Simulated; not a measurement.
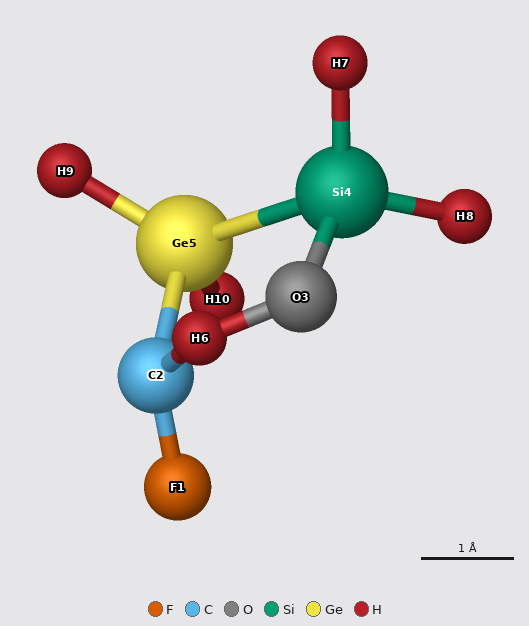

The structure as given in the input (ball-and-stick view, seen at a tilt; atoms are numbered from 1 in the order of the input). Sticks mark near contacts.

# Run report: CH$_{5}$FGeOSi, molecular dynamics (part 1 of 2)

CH$_{5}$FGeOSi, computed with RKS PBE0/def2-SVP.

It belongs to a series of runs on one base structure; here: dynamics from the highest image of the converged band. Figures and captions count atoms from 1; the log counts them from 0 in places.

### The input
```yaml
crystal:
  periodic: [false, false, false]
  atoms:
    - { symbol: F, position_ang: [-1.795088, 1.612651, -0.628664] }
    - { symbol: C, position_ang: [-0.799777, 1.314344, 0.138925] }
    - { symbol: O, position_ang: [-1.076026, -0.609475, 1.230521] }
    - { symbol: Si, position_ang: [0.190278, -1.356526, 0.462463] }
    - { symbol: Ge, position_ang: [0.866556, 0.599229, -0.744576] }
    - { symbol: H, position_ang: [-1.037705, 0.601328, 1.20244] }
    - { symbol: H, position_ang: [1.225123, -1.943519, 1.368385] }
    - { symbol: H, position_ang: [-0.25459, -2.412483, -0.496684] }
    - { symbol: H, position_ang: [2.017126, 1.491346, -0.254361] }
    - { symbol: H, position_ang: [0.747203, 0.651804, -2.275449] }
basis:
  gaussian: { orbitals: def2-SVP }
hamiltonian:
  xc: pbe0
md:
  timestep: 0.5
  n_steps: 128
  ensemble: nve
  temperature: 300.0
  initial_velocities: maxwell_boltzmann
  seed: 3637
```

Machine: 2 threads of AMD EPYC (Zen 3), 24 GiB of memory available, shared host.

Run as:
```bash
dft run input.yaml --threads 2 --pin off --max-ram 3072MiB --backend cpu --events-out ev --progress --plain --runs-dir out
```

### What the program printed
```
Engine: dft, x86_64-unknown-linux-gnu
Functional definition: PBE0
  parameter a = 0.25
  parameter kappa = 0.804
  parameter beta = 0.06672455060314922
  exchange = (1 - a)*pbe_x(kappa = kappa, mu = beta*pi^2/3) + a*exact_x
  correlation = pbe_c(beta = beta)
1235 factors; integrals over basis functions are off by at most 2.7e-4 eV
mean field evaluation 1: about -70238.7195 eV, gradient 5.3e1 eV
mean field evaluation 2: about -70178.4808 eV, gradient 1.6e2 eV
mean field evaluation 4: about -70243.8649 eV, gradient 1.1e1 eV
mean field evaluation 8: about -70244.1947 eV, gradient 3.4e-1 eV
mean field evaluation 16: about -70244.1951 eV, gradient 2.0e-4 eV
mean field -70244.19506712 eV, -2581.4265554911 hartree, gradient 4.7e-5 eV, S^2 0.000000; 0 other end points of the search recorded, 0 dependent functions left out
the calculation of the forces begins
reference -70244.19509375 eV, -2581.4265564697 hartree; 37, 37 occupied and 80, 80 virtual orbitals, 1235 factors
md step     0: t =     0.00 fs  T =   300.0 K  F+E_penalty+E_count = -70244.19506712 eV  E_kin = 0.310224 eV  conserved = -70243.88484312 eV  (29 SCF iters)
these checks for a lower state are left out or cut short: starts, cluster_reference, orbital_swaps, neighbouring_geometries, increment
1235 factors; integrals over basis functions are off by at most 2.7e-4 eV
mean field -70244.19065512 eV, -2581.4263933530 hartree, gradient 8.0e-5 eV, S^2 0.000000; 0 other end points of the search recorded, 0 dependent functions left out
the calculation of the forces begins
reference -70244.19068168 eV, -2581.4263943292 hartree; 37, 37 occupied and 80, 80 virtual orbitals, 1235 factors
md step     1: t =     0.50 fs  T =   295.8 K  F+E_penalty+E_count = -70244.19065512 eV  E_kin = 0.305833 eV  conserved = -70243.88482202 eV  (31 SCF iters)
[... from here on the SCF iterations and repeated set-up lines of each step are left out, up to the last step ...]
md step     2: t =     1.00 fs  T =   283.4 K  F+E_penalty+E_count = -70244.17774659 eV  E_kin = 0.293027 eV  conserved = -70243.88471923 eV  (31 SCF iters)
md step     3: t =     1.50 fs  T =   264.5 K  F+E_penalty+E_count = -70244.15804597 eV  E_kin = 0.273496 eV  conserved = -70243.88455021 eV  (31 SCF iters)
md step     4: t =     2.00 fs  T =   241.7 K  F+E_penalty+E_count = -70244.13430015 eV  E_kin = 0.249957 eV  conserved = -70243.88434365 eV  (31 SCF iters)
md step     5: t =     2.50 fs  T =   218.3 K  F+E_penalty+E_count = -70244.10983668 eV  E_kin = 0.225698 eV  conserved = -70243.88413889 eV  (31 SCF iters)
md step     6: t =     3.00 fs  T =   197.3 K  F+E_penalty+E_count = -70244.08794981 eV  E_kin = 0.203973 eV  conserved = -70243.88397644 eV  (31 SCF iters)
md step     7: t =     3.50 fs  T =   181.2 K  F+E_penalty+E_count = -70244.07126947 eV  E_kin = 0.187382 eV  conserved = -70243.88388794 eV  (31 SCF iters)
md step     8: t =     4.00 fs  T =   171.5 K  F+E_penalty+E_count = -70244.06127060 eV  E_kin = 0.177384 eV  conserved = -70243.88388676 eV  (31 SCF iters)
md step     9: t =     4.50 fs  T =   168.4 K  F+E_penalty+E_count = -70244.05806049 eV  E_kin = 0.174096 eV  conserved = -70243.88396462 eV  (31 SCF iters)
md step    10: t =     5.00 fs  T =   170.6 K  F+E_penalty+E_count = -70244.06049820 eV  E_kin = 0.176403 eV  conserved = -70243.88409534 eV  (31 SCF iters)
md step    11: t =     5.50 fs  T =   176.3 K  F+E_penalty+E_count = -70244.06659310 eV  E_kin = 0.182350 eV  conserved = -70243.88424323 eV  (32 SCF iters)
md step    12: t =     6.00 fs  T =   183.4 K  F+E_penalty+E_count = -70244.07404744 eV  E_kin = 0.189672 eV  conserved = -70243.88437513 eV  (31 SCF iters)
md step    13: t =     6.50 fs  T =   189.8 K  F+E_penalty+E_count = -70244.08077162 eV  E_kin = 0.196303 eV  conserved = -70243.88446822 eV  (31 SCF iters)
md step    14: t =     7.00 fs  T =   194.1 K  F+E_penalty+E_count = -70244.08524302 eV  E_kin = 0.200728 eV  conserved = -70243.88451462 eV  (31 SCF iters)
md step    15: t =     7.50 fs  T =   195.5 K  F+E_penalty+E_count = -70244.08664864 eV  E_kin = 0.202130 eV  conserved = -70243.88451861 eV  (31 SCF iters)
md step    16: t =     8.00 fs  T =   193.7 K  F+E_penalty+E_count = -70244.08484329 eV  E_kin = 0.200351 eV  conserved = -70243.88449200 eV  (31 SCF iters)
md step    17: t =     8.50 fs  T =   189.3 K  F+E_penalty+E_count = -70244.08020028 eV  E_kin = 0.195758 eV  conserved = -70243.88444275 eV  (31 SCF iters)
md step    18: t =     9.00 fs  T =   182.9 K  F+E_penalty+E_count = -70244.07346540 eV  E_kin = 0.189087 eV  conserved = -70243.88437878 eV  (30 SCF iters)
md step    19: t =     9.50 fs  T =   175.4 K  F+E_penalty+E_count = -70244.06564513 eV  E_kin = 0.181342 eV  conserved = -70243.88430344 eV  (31 SCF iters)
md step    20: t =    10.00 fs  T =   168.0 K  F+E_penalty+E_count = -70244.05794548 eV  E_kin = 0.173726 eV  conserved = -70243.88421959 eV  (31 SCF iters)
md step    21: t =    10.50 fs  T =   162.1 K  F+E_penalty+E_count = -70244.05170973 eV  E_kin = 0.167576 eV  conserved = -70243.88413409 eV  (31 SCF iters)
md step    22: t =    11.00 fs  T =   158.8 K  F+E_penalty+E_count = -70244.04830327 eV  E_kin = 0.164245 eV  conserved = -70243.88405812 eV  (31 SCF iters)
md step    23: t =    11.50 fs  T =   159.5 K  F+E_penalty+E_count = -70244.04893102 eV  E_kin = 0.164925 eV  conserved = -70243.88400589 eV  (31 SCF iters)
md step    24: t =    12.00 fs  T =   164.8 K  F+E_penalty+E_count = -70244.05441260 eV  E_kin = 0.170422 eV  conserved = -70243.88399099 eV  (32 SCF iters)
md step    25: t =    12.50 fs  T =   175.0 K  F+E_penalty+E_count = -70244.06497520 eV  E_kin = 0.180953 eV  conserved = -70243.88402223 eV  (31 SCF iters)
md step    26: t =    13.00 fs  T =   189.6 K  F+E_penalty+E_count = -70244.08012489 eV  E_kin = 0.196026 eV  conserved = -70243.88409894 eV  (31 SCF iters)
md step    27: t =    13.50 fs  T =   207.4 K  F+E_penalty+E_count = -70244.09864388 eV  E_kin = 0.214429 eV  conserved = -70243.88421476 eV  (31 SCF iters)
md step    28: t =    14.00 fs  T =   226.6 K  F+E_penalty+E_count = -70244.11870433 eV  E_kin = 0.234348 eV  conserved = -70243.88435647 eV  (32 SCF iters)
md step    29: t =    14.50 fs  T =   245.2 K  F+E_penalty+E_count = -70244.13808109 eV  E_kin = 0.253575 eV  conserved = -70243.88450613 eV  (31 SCF iters)
md step    30: t =    15.00 fs  T =   260.9 K  F+E_penalty+E_count = -70244.15442935 eV  E_kin = 0.269781 eV  conserved = -70243.88464790 eV  (34 SCF iters)
md step    31: t =    15.50 fs  T =   271.6 K  F+E_penalty+E_count = -70244.16558380 eV  E_kin = 0.280824 eV  conserved = -70243.88476002 eV  (34 SCF iters)
md step    32: t =    16.00 fs  T =   275.7 K  F+E_penalty+E_count = -70244.16990880 eV  E_kin = 0.285090 eV  conserved = -70243.88481834 eV  (33 SCF iters)
md step    33: t =    16.50 fs  T =   272.6 K  F+E_penalty+E_count = -70244.16670143 eV  E_kin = 0.281911 eV  conserved = -70243.88479067 eV  (34 SCF iters)
md step    34: t =    17.00 fs  T =   263.0 K  F+E_penalty+E_count = -70244.15666462 eV  E_kin = 0.272014 eV  conserved = -70243.88465046 eV  (34 SCF iters)
md step    35: t =    17.50 fs  T =   249.4 K  F+E_penalty+E_count = -70244.14229573 eV  E_kin = 0.257904 eV  conserved = -70243.88439213 eV  (33 SCF iters)
md step    36: t =    18.00 fs  T =   235.8 K  F+E_penalty+E_count = -70244.12788210 eV  E_kin = 0.243817 eV  conserved = -70243.88406515 eV  (35 SCF iters)
md step    37: t =    18.50 fs  T =   227.1 K  F+E_penalty+E_count = -70244.11866204 eV  E_kin = 0.234879 eV  conserved = -70243.88378262 eV  (30 SCF iters)
md step    38: t =    19.00 fs  T =   227.6 K  F+E_penalty+E_count = -70244.11905823 eV  E_kin = 0.235379 eV  conserved = -70243.88367964 eV  (34 SCF iters)
md step    39: t =    19.50 fs  T =   238.7 K  F+E_penalty+E_count = -70244.13065213 eV  E_kin = 0.246826 eV  conserved = -70243.88382590 eV  (34 SCF iters)
md step    40: t =    20.00 fs  T =   258.2 K  F+E_penalty+E_count = -70244.15116954 eV  E_kin = 0.267003 eV  conserved = -70243.88416646 eV  (33 SCF iters)
md step    41: t =    20.50 fs  T =   281.2 K  F+E_penalty+E_count = -70244.17531935 eV  E_kin = 0.290767 eV  conserved = -70243.88455215 eV  (33 SCF iters)
md step    42: t =    21.00 fs  T =   301.9 K  F+E_penalty+E_count = -70244.19703990 eV  E_kin = 0.312206 eV  conserved = -70243.88483438 eV  (33 SCF iters)
md step    43: t =    21.50 fs  T =   316.1 K  F+E_penalty+E_count = -70244.21178250 eV  E_kin = 0.326844 eV  conserved = -70243.88493862 eV  (32 SCF iters)
md step    44: t =    22.00 fs  T =   321.9 K  F+E_penalty+E_count = -70244.21771881 eV  E_kin = 0.332845 eV  conserved = -70243.88487407 eV  (33 SCF iters)
md step    45: t =    22.50 fs  T =   320.1 K  F+E_penalty+E_count = -70244.21567585 eV  E_kin = 0.330976 eV  conserved = -70243.88469961 eV  (32 SCF iters)
md step    46: t =    23.00 fs  T =   313.1 K  F+E_penalty+E_count = -70244.20827256 eV  E_kin = 0.323787 eV  conserved = -70243.88448584 eV  (32 SCF iters)
md step    47: t =    23.50 fs  T =   304.2 K  F+E_penalty+E_count = -70244.19882841 eV  E_kin = 0.314538 eV  conserved = -70243.88429022 eV  (32 SCF iters)
md step    48: t =    24.00 fs  T =   296.2 K  F+E_penalty+E_count = -70244.19041162 eV  E_kin = 0.306256 eV  conserved = -70243.88415543 eV  (33 SCF iters)
md step    49: t =    24.50 fs  T =   291.1 K  F+E_penalty+E_count = -70244.18514479 eV  E_kin = 0.301038 eV  conserved = -70243.88410701 eV  (33 SCF iters)
md step    50: t =    25.00 fs  T =   289.8 K  F+E_penalty+E_count = -70244.18380584 eV  E_kin = 0.299658 eV  conserved = -70243.88414808 eV  (31 SCF iters)
md step    51: t =    25.50 fs  T =   291.6 K  F+E_penalty+E_count = -70244.18577689 eV  E_kin = 0.301517 eV  conserved = -70243.88426030 eV  (30 SCF iters)
md step    52: t =    26.00 fs  T =   295.0 K  F+E_penalty+E_count = -70244.18940549 eV  E_kin = 0.305016 eV  conserved = -70243.88438932 eV  (30 SCF iters)
md step    53: t =    26.50 fs  T =   298.3 K  F+E_penalty+E_count = -70244.19287298 eV  E_kin = 0.308417 eV  conserved = -70243.88445557 eV  (30 SCF iters)
md step    54: t =    27.00 fs  T =   300.8 K  F+E_penalty+E_count = -70244.19540591 eV  E_kin = 0.311015 eV  conserved = -70243.88439046 eV  (31 SCF iters)
md step    55: t =    27.50 fs  T =   303.7 K  F+E_penalty+E_count = -70244.19825339 eV  E_kin = 0.314056 eV  conserved = -70243.88419739 eV  (29 SCF iters)
md step    56: t =    28.00 fs  T =   310.0 K  F+E_penalty+E_count = -70244.20451658 eV  E_kin = 0.320522 eV  conserved = -70243.88399492 eV  (30 SCF iters)
md step    57: t =    28.50 fs  T =   322.3 K  F+E_penalty+E_count = -70244.21729694 eV  E_kin = 0.333335 eV  conserved = -70243.88396233 eV  (31 SCF iters)
md step    58: t =    29.00 fs  T =   341.2 K  F+E_penalty+E_count = -70244.23702449 eV  E_kin = 0.352826 eV  conserved = -70243.88419835 eV  (30 SCF iters)
md step    59: t =    29.50 fs  T =   363.1 K  F+E_penalty+E_count = -70244.26004473 eV  E_kin = 0.375429 eV  conserved = -70243.88461538 eV  (30 SCF iters)
md step    60: t =    30.00 fs  T =   381.9 K  F+E_penalty+E_count = -70244.27992818 eV  E_kin = 0.394929 eV  conserved = -70243.88499942 eV  (30 SCF iters)
md step    61: t =    30.50 fs  T =   392.2 K  F+E_penalty+E_count = -70244.29068388 eV  E_kin = 0.405520 eV  conserved = -70243.88516426 eV  (30 SCF iters)
md step    62: t =    31.00 fs  T =   391.2 K  F+E_penalty+E_count = -70244.28962127 eV  E_kin = 0.404567 eV  conserved = -70243.88505448 eV  (30 SCF iters)
md step    63: t =    31.50 fs  T =   380.6 K  F+E_penalty+E_count = -70244.27828586 eV  E_kin = 0.393548 eV  conserved = -70243.88473816 eV  (30 SCF iters)
md step    64: t =    32.00 fs  T =   364.7 K  F+E_penalty+E_count = -70244.26149716 eV  E_kin = 0.377157 eV  conserved = -70243.88433992 eV  (30 SCF iters)
md step    65: t =    32.50 fs  T =   349.5 K  F+E_penalty+E_count = -70244.24543115 eV  E_kin = 0.361446 eV  conserved = -70243.88398521 eV  (31 SCF iters)
md step    66: t =    33.00 fs  T =   340.3 K  F+E_penalty+E_count = -70244.23563537 eV  E_kin = 0.351866 eV  conserved = -70243.88376916 eV  (31 SCF iters)
md step    67: t =    33.50 fs  T =   340.1 K  F+E_penalty+E_count = -70244.23548921 eV  E_kin = 0.351742 eV  conserved = -70243.88374727 eV  (31 SCF iters)
md step    68: t =    34.00 fs  T =   349.5 K  F+E_penalty+E_count = -70244.24532750 eV  E_kin = 0.361402 eV  conserved = -70243.88392542 eV  (31 SCF iters)
md step    69: t =    34.50 fs  T =   365.7 K  F+E_penalty+E_count = -70244.26237015 eV  E_kin = 0.378117 eV  conserved = -70243.88425318 eV  (31 SCF iters)
md step    70: t =    35.00 fs  T =   383.9 K  F+E_penalty+E_count = -70244.28155920 eV  E_kin = 0.396936 eV  conserved = -70243.88462290 eV  (31 SCF iters)
md step    71: t =    35.50 fs  T =   398.8 K  F+E_penalty+E_count = -70244.29728806 eV  E_kin = 0.412400 eV  conserved = -70243.88488812 eV  (31 SCF iters)
md step    72: t =    36.00 fs  T =   406.9 K  F+E_penalty+E_count = -70244.30566298 eV  E_kin = 0.420740 eV  conserved = -70243.88492315 eV  (30 SCF iters)
md step    73: t =    36.50 fs  T =   407.7 K  F+E_penalty+E_count = -70244.30634824 eV  E_kin = 0.421635 eV  conserved = -70243.88471283 eV  (31 SCF iters)
md step    74: t =    37.00 fs  T =   404.5 K  F+E_penalty+E_count = -70244.30266623 eV  E_kin = 0.418259 eV  conserved = -70243.88440700 eV  (31 SCF iters)
md step    75: t =    37.50 fs  T =   401.3 K  F+E_penalty+E_count = -70244.29926907 eV  E_kin = 0.415025 eV  conserved = -70243.88424373 eV  (30 SCF iters)
md step    76: t =    38.00 fs  T =   400.6 K  F+E_penalty+E_count = -70244.29861570 eV  E_kin = 0.414262 eV  conserved = -70243.88435344 eV  (31 SCF iters)
md step    77: t =    38.50 fs  T =   400.7 K  F+E_penalty+E_count = -70244.29904115 eV  E_kin = 0.414395 eV  conserved = -70243.88464572 eV  (30 SCF iters)
md step    78: t =    39.00 fs  T =   397.7 K  F+E_penalty+E_count = -70244.29609482 eV  E_kin = 0.411202 eV  conserved = -70243.88489274 eV  (30 SCF iters)
md step    79: t =    39.50 fs  T =   387.8 K  F+E_penalty+E_count = -70244.28592170 eV  E_kin = 0.401000 eV  conserved = -70243.88492153 eV  (31 SCF iters)
md step    80: t =    40.00 fs  T =   370.6 K  F+E_penalty+E_count = -70244.26792692 eV  E_kin = 0.383213 eV  conserved = -70243.88471416 eV  (31 SCF iters)
md step    81: t =    40.50 fs  T =   348.9 K  F+E_penalty+E_count = -70244.24517743 eV  E_kin = 0.360808 eV  conserved = -70243.88436980 eV  (31 SCF iters)
md step    82: t =    41.00 fs  T =   327.8 K  F+E_penalty+E_count = -70244.22295546 eV  E_kin = 0.338933 eV  conserved = -70243.88402260 eV  (31 SCF iters)
md step    83: t =    41.50 fs  T =   312.2 K  F+E_penalty+E_count = -70244.20667527 eV  E_kin = 0.322891 eV  conserved = -70243.88378395 eV  (33 SCF iters)
md step    84: t =    42.00 fs  T =   305.9 K  F+E_penalty+E_count = -70244.20008751 eV  E_kin = 0.316364 eV  conserved = -70243.88372386 eV  (30 SCF iters)
md step    85: t =    42.50 fs  T =   309.7 K  F+E_penalty+E_count = -70244.20414571 eV  E_kin = 0.320283 eV  conserved = -70243.88386309 eV  (29 SCF iters)
md step    86: t =    43.00 fs  T =   321.5 K  F+E_penalty+E_count = -70244.21665031 eV  E_kin = 0.332474 eV  conserved = -70243.88417615 eV  (33 SCF iters)
md step    87: t =    43.50 fs  T =   336.7 K  F+E_penalty+E_count = -70244.23271595 eV  E_kin = 0.348138 eV  conserved = -70243.88457843 eV  (34 SCF iters)
md step    88: t =    44.00 fs  T =   349.3 K  F+E_penalty+E_count = -70244.24616739 eV  E_kin = 0.361238 eV  conserved = -70243.88492948 eV  (34 SCF iters)
md step    89: t =    44.50 fs  T =   354.6 K  F+E_penalty+E_count = -70244.25175995 eV  E_kin = 0.366687 eV  conserved = -70243.88507283 eV  (34 SCF iters)
md step    90: t =    45.00 fs  T =   350.7 K  F+E_penalty+E_count = -70244.24756724 eV  E_kin = 0.362649 eV  conserved = -70243.88491843 eV  (34 SCF iters)
md step    91: t =    45.50 fs  T =   340.1 K  F+E_penalty+E_count = -70244.23620318 eV  E_kin = 0.351658 eV  conserved = -70243.88454555 eV  (34 SCF iters)
md step    92: t =    46.00 fs  T =   328.1 K  F+E_penalty+E_count = -70244.22349742 eV  E_kin = 0.339303 eV  conserved = -70243.88419426 eV  (34 SCF iters)
md step    93: t =    46.50 fs  T =   319.9 K  F+E_penalty+E_count = -70244.21485880 eV  E_kin = 0.330765 eV  conserved = -70243.88409409 eV  (34 SCF iters)
md step    94: t =    47.00 fs  T =   316.8 K  F+E_penalty+E_count = -70244.21188558 eV  E_kin = 0.327623 eV  conserved = -70243.88426295 eV  (34 SCF iters)
md step    95: t =    47.50 fs  T =   316.8 K  F+E_penalty+E_count = -70244.21208181 eV  E_kin = 0.327577 eV  conserved = -70243.88450515 eV  (34 SCF iters)
md step    96: t =    48.00 fs  T =   316.3 K  F+E_penalty+E_count = -70244.21171256 eV  E_kin = 0.327105 eV  conserved = -70243.88460763 eV  (30 SCF iters)
md step    97: t =    48.50 fs  T =   313.8 K  F+E_penalty+E_count = -70244.20902664 eV  E_kin = 0.324524 eV  conserved = -70243.88450277 eV  (34 SCF iters)
md step    98: t =    49.00 fs  T =   310.5 K  F+E_penalty+E_count = -70244.20540348 eV  E_kin = 0.321133 eV  conserved = -70243.88427038 eV  (34 SCF iters)
md step    99: t =    49.50 fs  T =   309.7 K  F+E_penalty+E_count = -70244.20426329 eV  E_kin = 0.320221 eV  conserved = -70243.88404243 eV  (34 SCF iters)
md step   100: t =    50.00 fs  T =   314.4 K  F+E_penalty+E_count = -70244.20906779 eV  E_kin = 0.325144 eV  conserved = -70243.88392365 eV  (34 SCF iters)
md step   101: t =    50.50 fs  T =   326.5 K  F+E_penalty+E_count = -70244.22163942 eV  E_kin = 0.337675 eV  conserved = -70243.88396416 eV  (29 SCF iters)
md step   102: t =    51.00 fs  T =   345.4 K  F+E_penalty+E_count = -70244.24130213 eV  E_kin = 0.357137 eV  conserved = -70243.88416506 eV  (28 SCF iters)
```

Timing: the PBE0/def2-SVP dynamics run behind this (10 atoms in its input) took 8.7 min (wall time) on 2 threads of AMD EPYC 7B13 (Zen 3). The machine was shared, and the program was a development build.
